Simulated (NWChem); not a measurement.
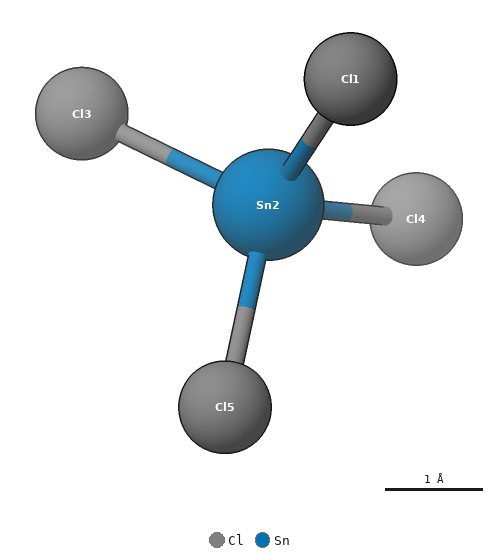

Figure 1. The input geometry (ball-and-stick view, seen at a tilt; atoms are numbered from 1 in the order of the input). Sticks mark near contacts. Bond lengths as drawn: Cl–Sn 2.29 Å.

SnCl₄: geometry relaxation (part 1 of 4)

SnCl₄, computed with HF/3-21G, RHF (NWChem 7.3.0).

The geometry comes from this level: PBE0-D4/def2-TZVP.

**The program's output**
```
Northwest Computational Chemistry Package (NWChem) 7.3.0
             --------------------------------------------------------

           Job information
           ---------------

    nwchem branch   = 7.3.0
    use scalapack   = T
    input           = cl4sn.nw
    prefix          = cl4sn.
    data base       = ./cl4sn.db
    status          = startup
    nproc           =        1

           Memory information
           ------------------

    heap     =     72089600 doubles =      550.0 Mbytes
    stack    =     72089597 doubles =      550.0 Mbytes
    global   =    144179200 doubles =     1100.0 Mbytes (distinct from heap & stack)
    total    =    288358397 doubles =     2200.0 Mbytes
    verify   = yes
    hardfail = no

           Directory information
           ---------------------

  0 permanent = .
  0 scratch   = .

                                NWChem Input Module
                                -------------------

                                       Cl4Sn
                                       -----

 Scaling coordinates for geometry "geometry" by  1.889725989
 (inverse scale =  0.529177249)

 C1  symmetry detected

          ------
          auto-z
          ------
  Looking for out-of-plane bends
  no constraints, skipping    0.0000000000000000
  no constraints, skipping    0.0000000000000000

                             Geometry "geometry" -> ""
                             -------------------------

 Output coordinates in angstroms (scale by  1.889725989 to convert to a.u.)

  No.       Tag          Charge          X              Y              Z
 ---- ---------------- ---------- -------------- -------------- --------------
    1 Cl                  17.0000    -0.00059525     2.17355698     0.71285739
    2 Sn                  50.0000     0.00000090    -0.00000860    -0.00001965
    3 Cl                  17.0000    -1.37964382    -1.24136916     1.33716651
    4 Cl                  17.0000    -0.74526012    -0.09403610    -2.16055710
    5 Cl                  17.0000     2.12549654    -0.83812644     0.11059100

      Atomic Mass
      -----------

      Cl                34.968850
      Sn               117.901800

 Effective nuclear repulsion energy (a.u.)    1032.2044608933

            Nuclear Dipole moment (a.u.)
            ----------------------------
        X                 Y               Z
 ---------------- ---------------- ----------------
     0.0000000000     0.0000000000     0.0000000000

                                Z-matrix (autoz)
                                --------

 Units are Angstrom for bonds and degrees for angles

      Type          Name      I     J     K     L     M      Value
      ----------- --------  ----- ----- ----- ----- ----- ----------
    1 Stretch                  1     2                       2.28748
    2 Stretch                  2     3                       2.28746
    3 Stretch                  2     4                       2.28740
    4 Stretch                  2     5                       2.28745
    5 Bend                     1     2     3               109.47044
    6 Bend                     1     2     4               109.47124
    7 Bend                     1     2     5               109.47069
    8 Bend                     3     2     4               109.47141
    9 Bend                     3     2     5               109.47088
   10 Bend                     4     2     5               109.47266

            XYZ format geometry
            -------------------
     5
 geometry
 Cl                   -0.00059525     2.17355698     0.71285739
 Sn                    0.00000090    -0.00000860    -0.00001965
 Cl                   -1.37964382    -1.24136916     1.33716651
 Cl                   -0.74526012    -0.09403610    -2.16055710
 Cl                    2.12549654    -0.83812644     0.11059100

 ==============================================================================
                                internuclear distances
 ------------------------------------------------------------------------------
       center one      |      center two      | atomic units |  angstroms
 ------------------------------------------------------------------------------
    2 Sn               |   1 Cl               |     4.32272  |     2.28748
    3 Cl               |   2 Sn               |     4.32267  |     2.28746
    4 Cl               |   2 Sn               |     4.32255  |     2.28740
    5 Cl               |   2 Sn               |     4.32265  |     2.28745
 ------------------------------------------------------------------------------
                         number of included internuclear distances:          4
 ==============================================================================

 ==============================================================================
                                 internuclear angles
 ------------------------------------------------------------------------------
        center 1       |       center 2       |       center 3       |  degrees
 ------------------------------------------------------------------------------
    1 Cl               |   2 Sn               |   3 Cl               |   109.47
    1 Cl               |   2 Sn               |   4 Cl               |   109.47
    1 Cl               |   2 Sn               |   5 Cl               |   109.47
    3 Cl               |   2 Sn               |   4 Cl               |   109.47
    3 Cl               |   2 Sn               |   5 Cl               |   109.47
    4 Cl               |   2 Sn               |   5 Cl               |   109.47
 ------------------------------------------------------------------------------
                            number of included internuclear angles:          6
 ==============================================================================

 Summary of "ao basis" -> "" (spherical)
 ------------------------------------------------------------------------------
       Tag                 Description            Shells   Functions and Types
 ---------------- ------------------------------  ------  ---------------------
 *                           3-21G                    on all atoms

                           NWChem Geometry Optimization
                           ----------------------------

                                       Cl4Sn

  no constraints, skipping    0.0000000000000000
 maximum gradient threshold         (gmax) =   0.000450
 rms gradient threshold             (grms) =   0.000300
 maximum cartesian step threshold   (xmax) =   0.001800
 rms cartesian step threshold       (xrms) =   0.001200
 fixed trust radius                (trust) =   0.300000
 maximum step size to saddle      (sadstp) =   0.100000
 energy precision                  (eprec) =   1.0D-07
 maximum number of steps          (nptopt) =   60
 initial hessian option           (inhess) =    0
 line search option               (linopt) =    1
 hessian update option            (modupd) =    1
 saddle point option              (modsad) =    0
 initial eigen-mode to follow     (moddir) =    0
 initial variable to follow       (vardir) =    0
 follow first negative mode     (firstneg) =    T
 apply conjugacy                    (opcg) =    F
 source of zmatrix                         =   autoz

          -------------------
          Energy Minimization
          -------------------

 Names of Z-matrix variables
    1              2              3              4              5
    6              7              8              9             10

 Variables with the same non-blank name are constrained to be equal

 Using diagonal initial Hessian
 Scaling for Hessian diagonals: bonds = 1.00  angles = 0.25  torsions = 0.10

          --------
          Step   0
          --------

                         Geometry "geometry" -> "geometry"
                         ---------------------------------

 Output coordinates in angstroms (scale by  1.889725989 to convert to a.u.)

  No.       Tag          Charge          X              Y              Z
 ---- ---------------- ---------- -------------- -------------- --------------
    1 Cl                  17.0000    -0.00059525     2.17355698     0.71285739
    2 Sn                  50.0000     0.00000090    -0.00000860    -0.00001965
    3 Cl                  17.0000    -1.37964382    -1.24136916     1.33716651
    4 Cl                  17.0000    -0.74526012    -0.09403610    -2.16055710
    5 Cl                  17.0000     2.12549654    -0.83812644     0.11059100

      Atomic Mass
      -----------

      Cl                34.968850
      Sn               117.901800

 Effective nuclear repulsion energy (a.u.)    1032.2044608933

            Nuclear Dipole moment (a.u.)
            ----------------------------
        X                 Y               Z
 ---------------- ---------------- ----------------
     0.0000000000     0.0000000000     0.0000000000

                      Basis "ao basis" -> "ao basis" (spherical)
                      -----
  [basis functions not shown]

 Summary of "ao basis" -> "ao basis" (spherical)
 ------------------------------------------------------------------------------
       Tag                 Description            Shells   Functions and Types
 ---------------- ------------------------------  ------  ---------------------
 Cl                          3-21G                   7       13   4s3p
 Sn                          3-21G                  13       31   6s5p2d

                                 NWChem SCF Module
                                 -----------------

                                       Cl4Sn

  ao basis        = "ao basis"
  functions       =    83
  atoms           =     5
  closed shells   =    59
  open shells     =     0
  charge          =   0.00
  wavefunction    = RHF
  input vectors   = atomic
  output vectors  = ./cl4sn.movecs
  use symmetry    = F
  symmetry adapt  = F

 Forming initial guess at       0.1s

 Starting SCF solution at       0.4s

       Final RHF  results
       ------------------

         Total SCF energy =  -7825.666821614672
      One-electron energy = -12856.985903376137
      Two-electron energy =   3999.114620868146
 Nuclear repulsion energy =   1032.204460893320

        Time for solution =      8.6s

                              NWChem Gradients Module
                              -----------------------

                         RHF ENERGY GRADIENTS

    atom               coordinates                        gradient
                 x          y          z           x          y          z
   1 Cl     -0.001125   4.107427   1.347105    0.000008  -0.030013  -0.009843
   2 Sn      0.000002  -0.000016  -0.000037   -0.000004  -0.000013  -0.000027
   3 Cl     -2.607149  -2.345848   2.526878    0.019057   0.017147  -0.018471
   4 Cl     -1.408337  -0.177702  -4.082861    0.010303   0.001300   0.029869
   5 Cl      4.016606  -1.583829   0.208987   -0.029364   0.011579  -0.001528

  no constraints, skipping    0.0000000000000000

@ ---- ---------------- -------- -------- -------- -------- -------- --------
@    0   -7825.66682161  0.0D+00  0.03162  0.01999  0.00000  0.00000     11.2

                                Z-matrix (autoz)
                                --------

 Units are Angstrom for bonds and degrees for angles

      Type          Name      I     J     K     L     M      Value     Gradient
      ----------- --------  ----- ----- ----- ----- ----- ---------- ----------
    1 Stretch                  1     2                       2.28748   -0.03159
    2 Stretch                  2     3                       2.28746   -0.03160
    3 Stretch                  2     4                       2.28740   -0.03162
    4 Stretch                  2     5                       2.28745   -0.03160
    5 Bend                     1     2     3               109.47044   -0.00000
    6 Bend                     1     2     4               109.47124   -0.00000
    7 Bend                     1     2     5               109.47069   -0.00000
    8 Bend                     3     2     4               109.47141   -0.00000
    9 Bend                     3     2     5               109.47088   -0.00000
   10 Bend                     4     2     5               109.47266    0.00000

  no constraints, skipping    0.0000000000000000
  no constraints, skipping    0.0000000000000000
  no constraints, skipping    0.0000000000000000
                                 NWChem SCF Module
                                 -----------------

                                       Cl4Sn

  ao basis        = "ao basis"
  functions       =    83
  atoms           =     5
  closed shells   =    59
  open shells     =     0
  charge          =   0.00
  wavefunction    = RHF
  input vectors   = ./cl4sn.movecs
  output vectors  = ./cl4sn.movecs
  use symmetry    = F
  symmetry adapt  = F

 Forming initial guess at      11.2s

 Starting SCF solution at      11.2s

       Final RHF  results
       ------------------

         Total SCF energy =  -7825.673523804499
      One-electron energy = -12823.144867488731
      Two-electron energy =   3982.154100652805
 Nuclear repulsion energy =   1015.317243031427

        Time for solution =      6.2s

 Line search:
     step= 1.00 grad=-9.1D-03 hess= 2.4D-03 energy=  -7825.673524 mode=downhill
 new step= 1.90                   predicted energy=  -7825.675476
  no constraints, skipping    0.0000000000000000
  no constraints, skipping    0.0000000000000000
  no constraints, skipping    0.0000000000000000

          --------
          Step   1
          --------

                         Geometry "geometry" -> "geometry"
                         ---------------------------------

 Output coordinates in angstroms (scale by  1.889725989 to convert to a.u.)

  No.       Tag          Charge          X              Y              Z
 ---- ---------------- ---------- -------------- -------------- --------------
    1 Cl                  17.0000    -0.00061149     2.24238388     0.73543920
    2 Sn                  50.0000    -0.00000165    -0.00000227    -0.00000427
    3 Cl                  17.0000    -1.42334025    -1.28068255     1.37953098
    4 Cl                  17.0000    -0.76886953    -0.09701390    -2.22902375
    5 Cl                  17.0000     2.19282115    -0.86466849     0.11409598

      Atomic Mass
      -----------

      Cl                34.968850
      Sn               117.901800

 Effective nuclear repulsion energy (a.u.)    1000.5122867415
```

The NWChem run behind this (5 atoms in its input) took 67 s on one thread of AMD EPYC 7B13 (Zen 3). Launch command: `nwchem cl4sn.nw > cl4sn.out`. The host was shared with other jobs, which can slow a run.
